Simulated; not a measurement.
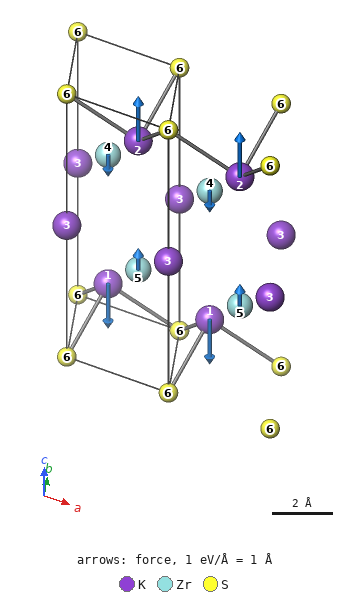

Starting geometry of solid K₃Zr₂S (a generated structure, set up in P-3m1) (coarse preliminary run) with the computed forces as blue arrows. Style: ball-and-stick. Shown: the cell of the calculation, repeated 2 × 1 × 1 with one cell outlined, from a free direction.

Level of theory: DFT PBE, scalar-relativistic, plane waves, PAW.

The input:
```yaml
crystal:
  lattice:
    - [4.15395704, 0.0, 0.0]
    - [-2.07697852, 3.59743232, 0.0]
    - [0.0, 0.0, 10.1679235]
  atoms:
    - { symbol: K, position: [0.33333333, 0.66666667, 0.16590221] }
    - { symbol: K, position: [0.66666667, 0.33333333, 0.83409779] }
    - { symbol: K, position: [0.0, 0.0, 0.5] }
    - { symbol: Zr, position: [0.33333333, 0.66666667, 0.6559943] }
    - { symbol: Zr, position: [0.66666667, 0.33333333, 0.3440057] }
    - { symbol: S, position: [0.0, 0.0, 0.0] }
basis:
  ecutwfc: 420
kpoints:
  mp_grid: { grid: [6, 6, 2] }
hamiltonian:
  xc: pbe
scf:
  occupations: { method: gaussian, width: 0.1 }
  lower_state_search: "off"
output:
  forces: true
  stress: true
  eigenvalues: true
relax:
  adjacent_minimum: "off"
  f_tol: 0.04
  max_steps: 70
  cell: { stress_tol: 0.4 }
```

Run as
```bash
dft run input.yaml --threads 1 --pin off --max-ram 2560MiB --backend cpu --events-out ev --progress --plain --runs-dir out
```

Question: What follows when this structure is relaxed?

Answer: It isn't relaxed: the largest force vector, on K atoms, is 1.74 eV/Å. The final displacements follow the starting forces only in part (cosine between the two patterns 0.83). After 12 accepted moves (14 points after the start) the energy has fallen by 4.679 eV per cell of the calculation. Largest force component: 1.7 eV/Å at the start, 0.014 eV/Å at the end. Pressure: 7.26 GPa at the start and 0.26 GPa at the end. The SCF was repeated twice at an unchanged geometry on a basis and grid sized afresh for the cell, which shifted the energy by 0.106 eV per cell of the calculation at most. The largest moves relative to the cell, 0.76 Å, are those of Zr4 and Zr5. Zr5 goes along +c. Largest moves by element: Zr 0.76 Å, K 0.44 Å. S stays in place. Cell: a = b 4.154 → 5.276 Å (+27.0 %), c 10.168 → 8.613 Å (−15.3 %). Volume +36.6 %. Among the contacts that change: K1–Zr5 3.005 → 4.090 Å, Zr4–Zr5 3.977 → 3.265 Å, K1–S6 2.932 → 3.202 Å, K3–Zr4 2.875 → 3.102 Å. New near contacts form: Zr4–Zr5 (3.98 → 3.27 Å). Among the angles between lasting bonds that change: K1–S6–K1 90.2° → 110.9°, K1–S6–K2 89.8° → 69.1°, S6–K1–S6 90.2° → 110.9°. The space group stays P-3m1 (No. 164). Cost: 67 s on 1 thread of Arm Neoverse V2 (shared host), peak memory 0.46 GiB.
